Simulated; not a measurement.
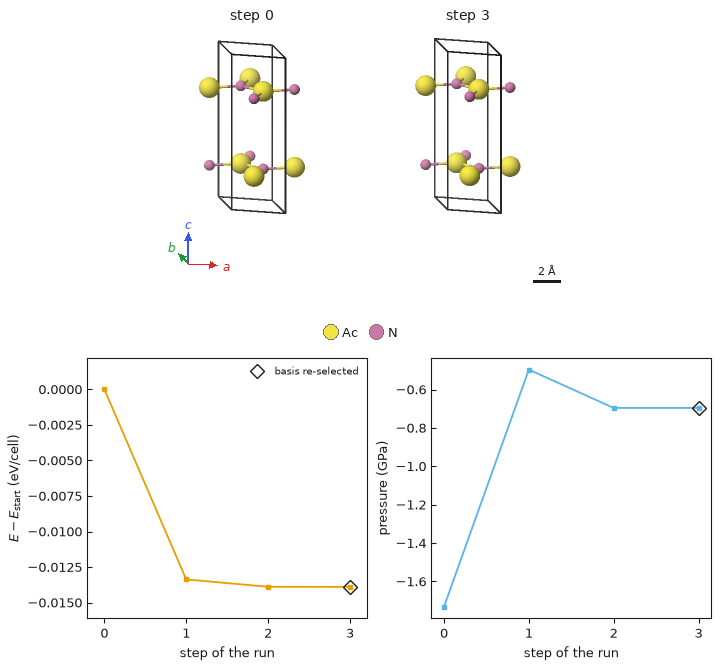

First and last geometry of a relaxation of solid AcN (built on the hBN type), with the history of the run. The picture is a ball-and-stick view of the cell of the calculation, seen slightly off an axis.

Case: volume × 1.020.

Method: DFT PBEsol, scalar-relativistic, plane waves, PAW. Set-up: plane-wave cutoff 600 eV; k-point mesh 8 × 8 × 2; occupations gaussian; smearing width 0.05 eV; no spin polarisation; cell relaxed at fixed volume; force threshold 0.01 eV/Å; at most 40 steps.

Q: What do the curves and the structures tell?

A: It converged. The energy falls by 13.9 meV per cell of the calculation in 2 accepted moves (3 points after the start). All forces vanish by symmetry, so only the cell relaxes. The pressure goes from −1.73 to −0.70 GPa. The SCF was repeated once at an unchanged geometry on a basis and grid sized afresh for the cell, which shifted the energy by less than 0.05 meV per cell of the calculation at most. The atoms keep their places relative to the cell (all moves are under 0.005 Å). The drawn cell changes at constant volume: a = b 4.199 → 4.163 Å (−0.9 %), c 11.995 → 12.206 Å (+1.8 %). Near-neighbour distances that change, for instance: Ac–N 2.424 → 2.403 Å. The space group stays P6_3/mmc (No. 194).

The PBEsol fixed-volume relaxation behind this (4 atoms in its input) took 40 s of wall time on 4 threads of Arm Neoverse N1. The command was `dft run input.yaml --threads 4 --pin off --max-ram 4096MiB --backend cpu --events-out ev --progress --plain --runs-dir out`. The host was shared with other jobs. The program was a development build.
